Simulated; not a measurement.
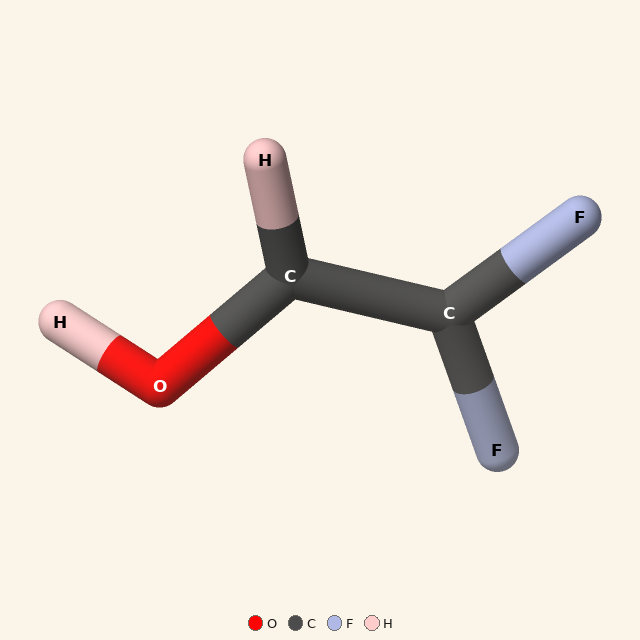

Starting geometry of the run.

Input:

```yaml
crystal:
  periodic: [false, false, false]
  atoms:
    - {symbol: O, position_ang: [-1.353955, 0.324884, 0.448947]}
    - {symbol: C, position_ang: [-0.004233, 0.326395, 0.267332]}
    - {symbol: C, position_ang: [0.596555, -0.647880, -0.393614]}
    - {symbol: F, position_ang: [-0.006666, -1.653035, -0.981065]}
    - {symbol: F, position_ang: [1.905478, -0.742231, -0.509919]}
    - {symbol: H, position_ang: [-1.678898, 1.226979, 0.395184]}
    - {symbol: H, position_ang: [0.602918, 1.096888, 0.727534]}
basis:
  gaussian: {orbitals: def2-SVP}
hamiltonian: {xc: {name: BLYP}}
md: {timestep: 1 fs, n_steps: 30, ensemble: nvt_langevin, temperature: 700, initial_velocities: maxwell_boltzmann, friction: 0.01, seed: 61}
```

Command:

```sh
dft run in.yaml --threads 2 --pin off --events-out ev --progress --plain --max-ram 4352MiB
```

Output (its end):

```
mean field -9576.62651945 eV, -351.9345333191 hartree, gradient 1.3e-5 eV, S^2 0.000000; 1 other end points of the search recorded, 0 dependent functions left out
the calculation of the forces begins
reference -9576.62673749 eV, -351.9345413319 hartree; 20, 20 occupied and 60, 60 virtual orbitals, 871 factors
md step    30: t =    30.00 fs  T =   272.9 K  F+E_penalty+E_count = -9576.62651945 eV  E_kin = 0.246923 eV  (29 SCF iters)
Total energy: -9576.62673749 eV, -351.9345413319 hartree
Atom 0 at    -1.412358     0.324790     0.629051 Å, force     0.256001     0.808876    -2.017971 eV/Å
Atom 1 at    -0.044063     0.264409     0.262842 Å, force     0.921027     2.217303     1.057332 eV/Å
Atom 2 at     0.612201    -0.649816    -0.472376 Å, force    -2.441059    -1.548174    -0.401623 eV/Å
Atom 3 at    -0.115456    -1.588865    -1.143022 Å, force     0.641519     0.097111     0.144947 eV/Å
Atom 4 at     1.902056    -0.907164    -0.550237 Å, force     0.302878     0.518315    -0.067674 eV/Å
Atom 5 at    -1.955614     0.940213    -0.013844 Å, force     1.458374    -1.294378     1.286859 eV/Å
Atom 6 at     0.686897     1.072128     0.651429 Å, force    -1.138741    -0.799052    -0.001869 eV/Å
Dipole moment:    -0.067708     0.367425    -0.134744 e Å
```

Self-consistency was reached.

The run behind this (7 atoms in its input) needed 32 s of wall time on 2 threads of Arm Neoverse V1. The host was shared, so the time is rough. The program was a development build.
